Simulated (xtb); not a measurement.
# GFN2-xTB run of C3H6S2 (SMILES SC1CSC1)

Aim: the vertical ionisation energy of C3H6S2 at GFN2-xTB, from 2 runs. 

The calculation is run with xtb 6.7.1 later snapshot.

## Step 1: The system as given

C3H6S2 has 11 atoms, charge 0, and is taken as a singlet. As SMILES, `SC1CSC1`. Geometry: relaxed at GFN2-xTB. This is one conformer, not always the lowest.

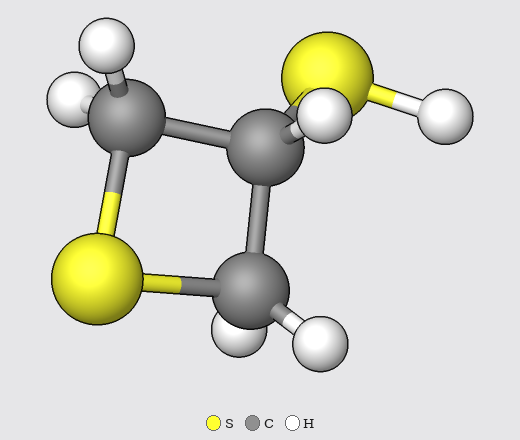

The structure, seen from a chosen angle (sulfur yellow, carbon grey, hydrogen white).

## Step 2: The charge distribution at GFN2-xTB

input.inp

```
$cube
   step=0.35
$write
   density=true
$end
```

struc.xyz

```xyz
11

S     -1.03034000     1.72081000     0.39446000
C      0.18365000     0.35468000     0.26214000
C     -0.26669000    -0.92519000     0.95459000
S      0.38363000    -1.94892000    -0.42030000
C      0.34043000    -0.25780000    -1.12645000
H     -0.27848000     2.62503000    -0.22823000
H      1.13339000     0.71550000     0.65901000
H     -1.34969000    -1.02208000     1.01656000
H      0.18787000    -1.13922000     1.91787000
H      1.23847000     0.01253000    -1.67656000
H     -0.54222000    -0.13535000    -1.75308000
```

Command:

```bash
$ xtb struc.xyz -I input.inp --gfn 2 > run.log
```

Output:

```text
* xtb version 6.7.1
[...]
          :  # basis functions                  38          :
[...]
          :  # electrons                        30          :
[...]
          :  Hamiltonian                  GFN2-xTB          :
[...]
          :  net charge                          0          :
          :  unpaired electrons                  0          :
[...]
   *** convergence criteria satisfied after 11 iterations ***
[...]
         ::                     SUMMARY                     ::
         :::::::::::::::::::::::::::::::::::::::::::::::::::::
         :: total energy             -15.947642726120 Eh    ::
         :: gradient norm              0.000315355295 Eh/a0 ::
         :: HOMO-LUMO gap              3.383885230080 eV    ::
         ::.................................................::
         :: SCC energy               -16.089664002724 Eh    ::
         :: -> isotropic ES            0.006413455067 Eh    ::
         :: -> anisotropic ES          0.001002962602 Eh    ::
         :: -> anisotropic XC          0.012538894321 Eh    ::
         :: -> dispersion             -0.007959514862 Eh    ::
         :: repulsion energy           0.142021276604 Eh    ::
         :: add. restraining           0.000000000000 Eh    ::
         :: total charge               0.000000000000 e     ::
         :::::::::::::::::::::::::::::::::::::::::::::::::::::
[...]
        15        2.0000           -0.3704941             -10.0817 (HOMO)
        16                         -0.2461386              -6.6978 (LUMO)
[...]
     #   Z          covCN         q      C6AA      α(0)
     1  16          1.926    -0.282   153.255    20.836
     2   6          4.242     0.045    19.729     6.308
     3   6          3.889    -0.004    20.596     6.452
     4  16          2.335    -0.173   148.362    20.500
     5   6          3.882    -0.010    20.702     6.469
     6   1          0.923     0.164     1.300     1.783
     7   1          0.925     0.043     2.406     2.426
     8   1          0.925     0.060     2.201     2.320
     9   1          0.925     0.050     2.321     2.382
    10   1          0.925     0.046     2.366     2.405
    11   1          0.925     0.060     2.201     2.320
[...]
molecular dipole:
                 x           y           z       tot (Debye)
 q only:        0.355       0.395      -0.103
   full:        0.513       0.656      -0.076       2.126
molecular quadrupole (traceless):
[...]
          | TOTAL ENERGY              -15.947642726120 Eh   |
          | GRADIENT NORM               0.000315355295 Eh/α |
          | HOMO-LUMO GAP               3.383885230080 eV   |
           -------------------------------------------------
[...]
```

Standard error:

```text
normal termination of xtb
```

It took 0.49 s on 1 thread of Arm Neoverse V1, shared host.

Atomic charges (e):

```tsv
atom	Mulliken
S1	-0.282
C2	+0.045
C3	-0.004
S4	-0.173
C5	-0.010
H6	+0.164
H7	+0.043
H8	+0.060
H9	+0.050
H10	+0.046
H11	+0.060
```

## Step 3: The doublet cation

xcontrol

```
$cube
   step=0.4
$write
   density=true
   spin density=true
$end
```

mol.xyz

```xyz
11

S     -1.03034     1.72081     0.39446
C      0.18365     0.35468     0.26214
C     -0.26669    -0.92519     0.95459
S      0.38363    -1.94892    -0.42030
C      0.34043    -0.25780    -1.12645
H     -0.27848     2.62503    -0.22823
H      1.13339     0.71550     0.65901
H     -1.34969    -1.02208     1.01656
H      0.18787    -1.13922     1.91787
H      1.23847     0.01253    -1.67656
H     -0.54222    -0.13535    -1.75308
```

Command:

```bash
$ xtb --chrg 1 --uhf 1 --gfn 2 --input xcontrol -- mol.xyz | tee run.log
```

Output:

```text
* xtb version 6.7.1
[...]
          :  # basis functions                  38          :
[...]
          :  # electrons                        29          :
[...]
          :  Hamiltonian                  GFN2-xTB          :
[...]
          :  net charge                          1          :
          :  unpaired electrons                  1          :
[...]
   *** convergence criteria satisfied after 23 iterations ***
[...]
         ::                     SUMMARY                     ::
         :::::::::::::::::::::::::::::::::::::::::::::::::::::
         :: total energy             -15.471210296699 Eh    ::
         :: gradient norm              0.012237827831 Eh/a0 ::
         :: HOMO-LUMO gap              3.924304026762 eV    ::
         ::.................................................::
         :: SCC energy               -15.613231573303 Eh    ::
         :: -> isotropic ES            0.094564559849 Eh    ::
         :: -> anisotropic ES         -0.004578130845 Eh    ::
         :: -> anisotropic XC          0.008249087708 Eh    ::
         :: -> dispersion             -0.007093549760 Eh    ::
         :: repulsion energy           0.142021276604 Eh    ::
         :: add. restraining           0.000000000000 Eh    ::
         :: total charge               1.000000000000 e     ::
         :::::::::::::::::::::::::::::::::::::::::::::::::::::
[...]
        15        1.2726           -0.5761294             -15.6773 (HOMO)
        16                         -0.4319138             -11.7530 (LUMO)
[...]
     #   Z          covCN         q      C6AA      α(0)
     1  16          1.926     0.044   139.261    19.862
     2   6          4.242     0.001    20.482     6.428
     3   6          3.889    -0.067    21.725     6.626
     4  16          2.335     0.288   129.860    19.180
     5   6          3.882    -0.069    21.767     6.633
     6   1          0.923     0.199     1.101     1.641
     7   1          0.925     0.110     1.696     2.036
     8   1          0.925     0.128     1.547     1.945
     9   1          0.925     0.122     1.595     1.975
    10   1          0.925     0.117     1.639     2.002
    11   1          0.925     0.126     1.566     1.957
[...]
molecular dipole:
                 x           y           z       tot (Debye)
 q only:        0.103      -0.169      -0.215
   full:        0.221       0.039      -0.213       0.788
molecular quadrupole (traceless):
[...]
          | TOTAL ENERGY              -15.471210296699 Eh   |
          | GRADIENT NORM               0.012237827831 Eh/α |
          | HOMO-LUMO GAP               3.924304026762 eV   |
           -------------------------------------------------
[...]
```

Standard error:

```text
normal termination of xtb
```

Wall time 0.41 s (1 thread of Arm Neoverse V1, shared host).

Atomic charges (e):

```tsv
atom	Mulliken
S1	+0.044
C2	+0.001
C3	-0.067
S4	+0.288
C5	-0.069
H6	+0.199
H7	+0.110
H8	+0.128
H9	+0.122
H10	+0.117
H11	+0.126
```

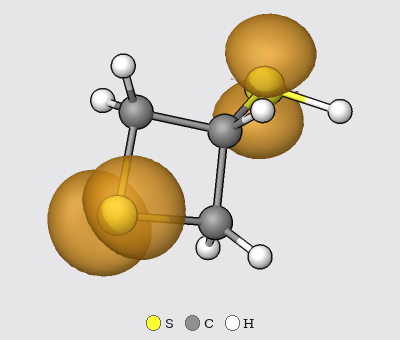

Spin density, surfaces at ±0.03 e/Å³.

## Step 4: Results

At GFN2-xTB:

```
                                          quantity          value
                      singlet C3H6S2: total energy   -15.94764 Eh
                     singlet C3H6S2: dipole moment         2.13 D
                       singlet C3H6S2: HOMO energy      -10.08 eV
                       singlet C3H6S2: LUMO energy       -6.70 eV
                     singlet C3H6S2: HOMO–LUMO gap        3.38 eV
                 singlet C3H6S2: dispersion energy  -20.90 kJ/mol
    singlet C3H6S2: mean polarisability (D4 model)     74.2 bohr³
                      doublet cation: total energy   -15.47121 Eh
       doublet cation: HOMO energy (partly filled)      -15.68 eV
                       doublet cation: LUMO energy      -11.75 eV
                 doublet cation: dispersion energy  -18.62 kJ/mol
    doublet cation: mean polarisability (D4 model)     70.3 bohr³
vertical ionisation energy (to the doublet cation)      12.964 eV
```

**Reading.** The vertical ionisation energy comes to 12.96 eV (299 kcal/mol). No empirical shift is applied, and without it xTB methods put this difference several eV too high. Mulliken charges (singlet C3H6S2) run from -0.28 on S1 to +0.16 on H6.
